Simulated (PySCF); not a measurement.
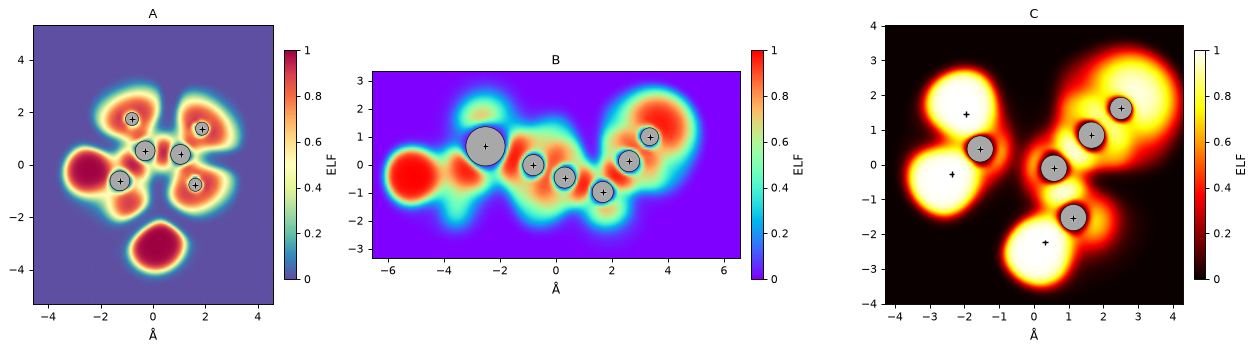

The electron localisation function of 3 systems, each on a plane through atoms (crosses mark nuclei in the plane; grey discs cover the cores).

The calculation used PySCF, PBE0/pcSseg-1, SCF density, gas phase, non-relativistic.

System 1: C$_{8}$H$_{11}$N, the plane of atoms H15, C6 and H16. Geometry: GFN2-xTB.

```xyz
20

C    -1.2884    1.5065    0.1213
C    -0.8617    0.0536   -0.0687
C    -1.7009   -0.8114    0.7183
N    -2.3546   -1.5100    1.3459
C    -0.7216   -0.4101   -1.5435
C     0.7823   -0.6580   -1.3377
C     0.6365   -0.2358    0.1143
C     1.6088    0.5521    0.9287
C     1.2852   -0.8662    1.3026
H    -0.6110    2.1631   -0.4202
H    -2.2998    1.6522   -0.2542
H    -1.2724    1.7756    1.1759
H    -0.9608    0.3702   -2.2623
H    -1.2968   -1.3030   -1.7805
H     1.0955   -1.6919   -1.4768
H     1.4296   -0.0107   -1.9287
H     1.2388    1.3458    1.5600
H     2.5755    0.7574    0.4928
H     2.0299   -1.6289    1.1294
H     0.6808   -1.0400    2.1806
```

System 2: C$_{6}$H$_{7}$NSi (SMILES N#CCC#C[SiH]1CC1), the plane of atoms C2, C3 and C4. Geometry: GFN2-xTB.

| atom | x (Å) | y (Å) | z (Å) |
| --- | --- | --- | --- |
| N | -4.2612 | 1.6932 | 0.5608 |
| C | -3.6969 | 0.7472 | 0.2589 |
| C | -2.9709 | -0.4421 | -0.1266 |
| C | -1.5796 | -0.1077 | -0.3841 |
| C | -0.4286 | 0.1848 | -0.5849 |
| Si | 1.3224 | 0.6301 | -0.9143 |
| C | 2.5618 | 0.2321 | 0.4464 |
| C | 2.5793 | -0.7607 | -0.7267 |
| H | -3.0363 | -1.1768 | 0.6837 |
| H | -3.4310 | -0.8637 | -1.0274 |
| H | 1.5310 | 1.7244 | -1.8439 |
| H | 2.2261 | -0.1616 | 1.3954 |
| H | 3.4489 | 0.8388 | 0.5629 |
| H | 3.4779 | -0.7641 | -1.3275 |
| H | 2.2526 | -1.7660 | -0.5003 |

System 3: C$_{7}$H$_{8}$F$_{3}$ (charge +1), the plane of atoms C5, C6 and C8. Geometry: PBE0-D3(BJ)/def2-SVP.

```xyz
18

C    -0.9036    1.2887    1.7379
C    -1.2362    0.7026    0.5635
C    -0.5728   -0.4350    0.0002
C    -1.2045   -1.1266   -1.1391
C     0.7137   -0.9599    0.5114
C     1.4895   -0.2939   -0.5847
F     1.7353   -1.0015   -1.6683
C     1.8653    1.0092   -0.5706
F     2.4684    1.5904   -1.5384
F     1.6642    1.7649    0.4597
H    -0.0642    0.9583    2.3552
H    -1.4910    2.1270    2.1235
H    -2.1000    1.0809    0.0086
H    -1.8826   -1.8863   -0.6973
H    -0.4886   -1.6783   -1.7631
H    -1.8252   -0.4587   -1.7512
H     0.8201   -2.0494    0.4259
H     1.0058   -0.6244    1.5125
```

Match each panel to its system.

Panel A is system 3, C$_{7}$H$_{8}$F$_{3}$: the plane holds C and F. C–F (1.28 Å): the ELF peaks at about 0.85 between the atoms; a polar covalent bond. Panel B is system 2, C$_{6}$H$_{7}$NSi: the plane holds N, C and Si. C–N (1.14 Å): the ELF peaks at about 0.85 between the atoms; a multiple bond. Panel C is system 1, C$_{8}$H$_{11}$N: the plane holds C, N and H. C–N (1.14 Å): the ELF peaks at about 0.85 between the atoms: a multiple bond.

Timing: 3 timed runs behind this (PBE0/pcSseg-1 NMR shielding; inputs of 15 to 20 atoms) took 45 to 71 s of wall time each, on one thread of Arm Neoverse N1 (where recorded). Some hosts were shared with other jobs.
